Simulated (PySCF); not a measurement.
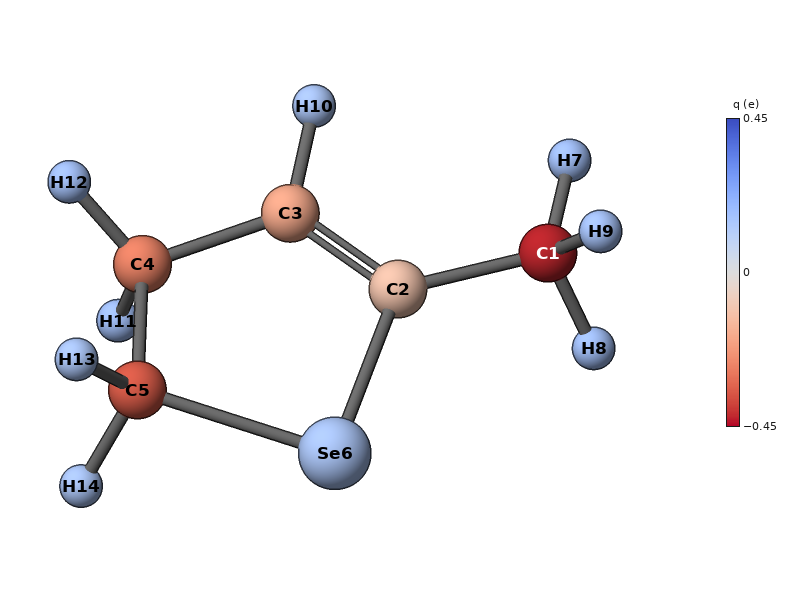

Atoms are coloured by their IAO charges. Geometry: a distorted geometry made from a computed GFN2-xTB structure, not a minimum. Properties computed with PBE0/pcSseg-1, gas phase (PySCF 2.14.0).

Which atom carries the highest charge (most positive or least negative)?

H7, H8 (0.16 e).

And the lowest?

C1 (−0.42 e).

List the IAO charges.

```csv
atom,value (e)
C1,−0.42
C2,−0.11
C3,−0.18
C4,−0.27
C5,−0.34
Se6,0.13
H7,0.16
H8,0.16
H9,0.15
H10,0.14
H11,0.15
H12,0.15
H13,0.14
H14,0.14
```

Run time: the PBE0/pcSseg-1 NMR shielding run behind this (14 atoms in its input) took 22 s (wall time) on one thread (processor not recorded).
